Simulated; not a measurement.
## Single-point calculation of LuPd₃B

- system: LuPd₃B (5 atoms in the cell)
- method: DFT PBEsol, scalar-relativistic, plane waves, PAW, no spin polarisation

The structure was built on a prototype by a generator; it need not be a known phase. Figures and captions count atoms from 1; the log counts them from 0 in places.

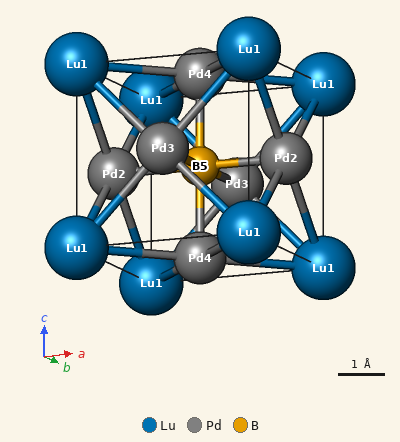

**Figure 1.** The structure as given in the input (ball-and-stick view of the cell of the calculation, seen at an oblique angle; atoms are numbered from 1 in the order of the input). An atom can appear more than once, as a periodic image.

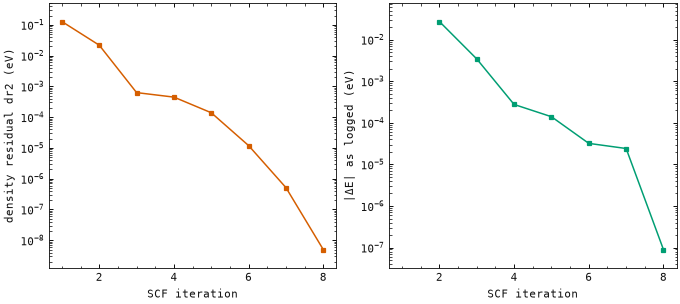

**Figure 2.** Convergence of the self-consistent field: density residual dr2 and size of the energy change against the SCF iteration. The residual falls at every step.

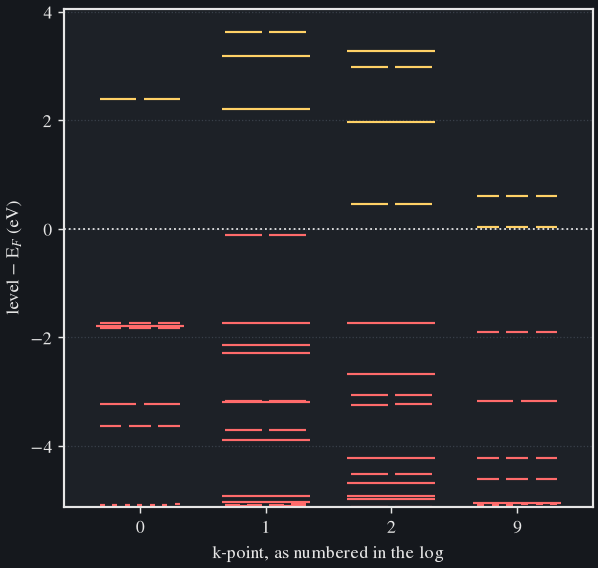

**Figure 3.** Kohn–Sham levels near the Fermi level (dotted) at the few k-points that the log prints; levels within 0.02 eV of each other stand side by side. The system is metallic on the full mesh.

The input that produced these results follows, with the program's output.

**Input**
```yaml
crystal:
  lattice:
    - [4.10358956, 0.0, 0.0]
    - [0.0, 4.10358956, 0.0]
    - [0.0, 0.0, 4.10358956]
  atoms:
    - { symbol: Lu, position: [0.0, 0.0, 0.0] }
    - { symbol: Pd, position: [0.0, 0.5, 0.5] }
    - { symbol: Pd, position: [0.5, 0.0, 0.5] }
    - { symbol: Pd, position: [0.5, 0.5, 0.0] }
    - { symbol: B, position: [0.5, 0.5, 0.5] }
basis:
  ecutwfc: 420
kpoints:
  mp_grid: { grid: [4, 4, 4] }
hamiltonian:
  xc: pbesol
scf:
  occupations: { method: gaussian, width: 0.1 }
output:
  forces: true
  stress: true
  eigenvalues: true
```

Run as:
```bash
dft run input.yaml --threads 8 --pin off --max-ram 14336MiB --backend cpu --events-out ev --progress --plain --runs-dir out
```

**Output**
```
Engine: dft, x86_64-unknown-linux-gnu
Pseudopotentials: kind: paw
Pseudopotential: Lu, paw, valence charge 25, recommended cutoff 420 eV (normal), Lu.paw
Pseudopotential: Pd, paw, valence charge 18, recommended cutoff 420 eV (normal), Pd.paw
Pseudopotential: B, paw, valence charge 3, recommended cutoff 420 eV (normal), B.paw
Functional definition: PBEsol
  exchange = pbesol_x
  correlation = pbesol_c
Crystal: 5 atoms, lattice volume = 69.102 Å³
Basis set: ecut = 420 eV, 1357 PW (Γ), exchange–correlation on 60×60×60 points (8 copies of the dense FFT grid, shifted against one another)
Bands: 50, of which v1, the nominal top of the filled ones, is band 41 counted from 1 (40 counted from 0)
Symmetry: 48 space group operations
Space group: Pm-3m (ITA 221), of the structure as read, at distance tolerance 4.1e-5 Å
k-points: 10 of 64
Non-local potential: Lu, projectors of the file, l = 0: 3, l = 1: 2, l = 2: 2, l = 3: 3
Non-local potential: Pd, projectors of the file, l = 0: 2, l = 1: 2, l = 2: 2, l = 3: 1
Non-local potential: B, projectors of the file, l = 0: 2, l = 1: 2, l = 2: 1
PAW form: soft (Blöchl's): semilocal exchange-correlation on the pseudo side does not see the compensation charge
PAW frozen core: Lu, regenerated for the run's functional, and the local potential with it (the file was generated under x = pbe(κ = 0.804, μ = 0.2195149727645171), c = pbe(β = 0.06672455060314922))
PAW frozen core: Pd, regenerated for the run's functional, and the local potential with it (the file was generated under x = pbe(κ = 0.804, μ = 0.2195149727645171), c = pbe(β = 0.06672455060314922))
PAW frozen core: B, regenerated for the run's functional, and the local potential with it (the file was generated under x = pbe(κ = 0.804, μ = 0.2195149727645171), c = pbe(β = 0.06672455060314922))
PAW one-centre angular grid: Lu, 590 points (default); XC on 64 Gauss nodes
PAW one-centre angular grid: Pd, 590 points (default); XC on 64 Gauss nodes
PAW one-centre angular grid: B, 110 points (default); XC on 64 Gauss nodes
Initial density: superposition of atomic densities (neutral atoms: chi_scale 0, normalization atom), corrected by the library's trained network
Initial wavefunctions: pseudopotential atomic-orbital guess
Functional: x = pbesol(κ = 0.804, μ = 0.12345679012345678), c = pbesol(β = 0.046)
SCF iter   1: F=—  HF=-35486.969680 eV  |F-HF|=—  |Δ(HF+E_count)|=         —  Δρ=1.26e-2  dr2=1.28e-1  ethr=1.77e-3  ⟨swp⟩=7.0  Hψ=2098  notcnv=0  defer=2
preconditioner: auto → Kerker (q_TF=auto, 2.807 Å⁻¹)  [metal: Δε(μ)=0.076 eV  Ē_g=10.845 eV  σ=0.100 eV  W_gap=0.41  n_scr=26 (ndim 8)  ℏωp=33.4 eV  f_vac=0.000  D(μ)=6.04/eV (n_scr^D=80)]
SCF iter   2: F=—  HF=-35486.942477 eV  |F-HF|=—  |Δ(HF+E_count)|=   2.72e-2  Δρ=4.91e-3  dr2=2.18e-2  ethr=1.56e-4  ⟨swp⟩=2.1  Hψ=983  notcnv=0  defer=6
SCF iter   3: F=—  HF=-35486.939050 eV  |F-HF|=—  |Δ(HF+E_count)|=   3.43e-3  Δρ=1.12e-3  dr2=6.28e-4  ethr=2.66e-5  ⟨swp⟩=2.0  Hψ=706  notcnv=0  defer=6
SCF iter   4: F=—  HF=-35486.938774 eV  |F-HF|=—  |Δ(HF+E_count)|=   2.76e-4  Δρ=7.35e-4  dr2=4.48e-4  ethr=7.66e-7  ⟨swp⟩=3.0  Hψ=969  notcnv=0  defer=3
automatic band count: iteration 4 solves 48 bands in place of 50: the levels show a gap, and the empty bands left out lie too high to hold charge; the band table lists the bands solved (type scf.n_extra_bands for more)
SCF iter   5: F=—  HF=-35486.938634 eV  |F-HF|=—  |Δ(HF+E_count)|=   1.40e-4  Δρ=3.17e-4  dr2=1.39e-4  ethr=5.46e-7  ⟨swp⟩=2.7  Hψ=820  notcnv=0  defer=3
SCF iter   6: F=—  HF=-35486.938602 eV  |F-HF|=—  |Δ(HF+E_count)|=   3.20e-5  Δρ=9.71e-5  dr2=1.19e-5  ethr=1.70e-7  ⟨swp⟩=2.1  Hψ=684  notcnv=0  defer=3
SCF iter   7: F=—  HF=-35486.938626 eV  |F-HF|=—  |Δ(HF+E_count)|=   2.41e-5  Δρ=2.34e-5  dr2=5.12e-7  ethr=1.46e-8  ⟨swp⟩=2.5  Hψ=988  notcnv=0  defer=6
SCF iter   8: F=-35486.938626 eV  HF=-35486.938626 eV  |F-HF|=6.52e-9  |Δ(HF+E_count)|=   8.91e-8  Δρ=3.29e-6  dr2=4.95e-9  ethr=1.22e-10  ⟨swp⟩=10.1  Hψ=2784  notcnv=0
SCF 1 converged in 8 iterations: F = -35486.938626 eV  dr2 = 4.95e-9
  greatest PAW one-centre occupation: 0.999 electrons in one spin orbital (limit 2), on the Pd atom at site 1 (counted from 0), in its partial waves of l = 0
SCF converged after 8 iterations
Free energy (F): -35486.938626 eV
Harris-Foulkes:  -35486.938626 eV  (|F-HF|=6.52e-9)
Internal energy: -35486.907386 eV  (E = F + TS)
E sigma→0 (E₀):  -35486.923006 eV
Entropy (-TS):   -0.031240 eV (-6.248 meV/atom)
Fermi energy:    20.650877 eV
--- Per-component energies (eV) ---
  E_band       = -243.094970
  E_kinetic    = 2021.781825
  E_local      = -11285.418326  (includes V_loc(G=0)·N_el)
  E_nonlocal   = 1249.182462
  E_hartree    = 4677.297631
  E_xc         = -758.981954
  E_vxc        = -939.019196  (∫ρ·V_xc dr)
  E_paw        = -18386.110092  (= ΣΔE_a)
  E_vpaw       = -644.218548  (= ΣTr[D̂ρ^β])
  E_aug_tail   = 0.000568  (compensation charges beyond the density's cutoff)
  E_ewald      = -13006.773953
  E_core_change = 2.114451  (= ΣΔE_core)
  E_smearing   = -0.031240  (= −TS)
  E_closure    = 0.000000  (closes the sum)
  Σ components = -35486.938626   (vs F -35486.938626, Δ=0.00e0)
--- Forces (eV/Å), atoms counted from 1 ---
  atom   1  Lu    -0.00000000    -0.00000000    -0.00000000
  atom   2  Pd     0.00000000     0.00000000    -0.00000000
  atom   3  Pd    -0.00000000    -0.00000000     0.00000000
  atom   4  Pd    -0.00000000    -0.00000000     0.00000000
  atom   5  B      0.00000000    -0.00000000    -0.00000000
  max |Σ_I F_I| component: 5.23e-29 eV/Å
--- Stress (GPa, compression-positive) ---
       18.055318      -0.000000       0.000000
       -0.000000      18.055318       0.000000
        0.000000       0.000000      18.055318
  P = ⅓ Tr σ = 18.0553 GPa (180.553 kbar)
--- Band table (eV; the first three rows and the last of 10) ---
  k-point 0: bands = ["-64.7432", "-64.7150", "-64.7150", "-35.6875", "-30.7606", "-30.7606", "-30.7606", "-30.3710", "-30.3710", "-30.3710", "-30.3657", "-30.3657", "-30.3657", "-6.4077", "-6.4077", "-6.4077", "9.2324", "13.4746", "14.6633", "14.6633", "14.6633", "14.8238", "14.8238", "15.5640", "15.5640", "15.5640", "15.5705", "15.5705", "15.5705", "15.5762", "17.0160", "17.0160", "17.0160", "17.4301", "17.4301", "18.8341", "18.8341", "18.8341", "18.8660", "18.9139", "18.9139", "18.9139", "23.0487", "23.0487", "25.8384", "25.8384", "25.8384", "27.1254"]
  k-point 1: bands = ["-64.7396", "-64.7186", "-64.7150", "-35.6879", "-30.7558", "-30.7558", "-30.7508", "-30.3798", "-30.3738", "-30.3738", "-30.3676", "-30.3676", "-30.3664", "-6.4429", "-6.4112", "-6.4112", "9.7079", "14.0078", "14.8104", "14.9075", "14.9075", "15.0596", "15.2422", "15.5455", "15.5455", "15.5672", "15.5700", "15.5700", "15.5820", "15.6179", "15.7266", "16.7666", "16.9470", "16.9470", "17.4620", "17.4865", "17.4865", "18.3635", "18.5042", "18.9148", "20.5357", "20.5357", "22.8586", "23.8285", "24.2785", "24.2785", "25.6871", "26.2566"]
  k-point 2: bands = ["-64.7338", "-64.7245", "-64.7150", "-35.6883", "-30.7509", "-30.7509", "-30.7405", "-30.3891", "-30.3781", "-30.3781", "-30.3681", "-30.3681", "-30.3671", "-6.4778", "-6.4147", "-6.4147", "10.3929", "13.9950", "14.9767", "15.1064", "15.2056", "15.4448", "15.4448", "15.4870", "15.4870", "15.4973", "15.5363", "15.5363", "15.6770", "15.7240", "15.9796", "16.1355", "16.1355", "16.4336", "17.4089", "17.4247", "17.5843", "17.5843", "17.9810", "18.9156", "21.1120", "21.1120", "22.6283", "23.6402", "23.6402", "23.9311", "25.5526", "26.7088"]
  k-point 9: bands = ["-64.7244", "-64.7244", "-64.7244", "-35.6852", "-30.8938", "-30.6626", "-30.6626", "-30.4489", "-30.4489", "-30.4489", "-30.3097", "-30.3097", "-30.3097", "-6.4453", "-6.4453", "-6.4453", "12.7373", "12.7373", "12.7373", "13.6621", "14.7551", "15.5710", "15.5710", "15.5710", "15.5771", "15.5771", "15.5771", "15.6061", "16.0406", "16.0406", "16.0406", "16.4253", "16.4253", "16.4253", "17.4886", "17.4886", "18.7459", "18.7459", "18.7459", "20.6947", "20.6947", "20.6947", "21.2604", "21.2604", "21.2604", "25.6256", "25.6256", "27.3290"]
```

**Summary**

| quantity | value |
| --- | --- |
| outcome | converged |
| space group (tolerance 0.01 Å) | Pm-3m (221) |
| electrons treated | 82 |
| free energy | −35486.9386 eV |
| Fermi energy | 20.651 eV |
| gap on the k-point mesh | none (metallic) |
| pressure | 18.06 GPa |
| largest force (length of the vector) | under 0.001 eV/Å |
| hardware | 8 threads of Intel Xeon (Sapphire Rapids), 32 GiB of memory available, shared host |
| wall time | 0.54 s (CPU time 2.2 s) |
| peak memory | 0.52 GiB |

**Notes**

The cell is under a pressure of 18.1 GPa at this level, so it is not at its equilibrium volume.
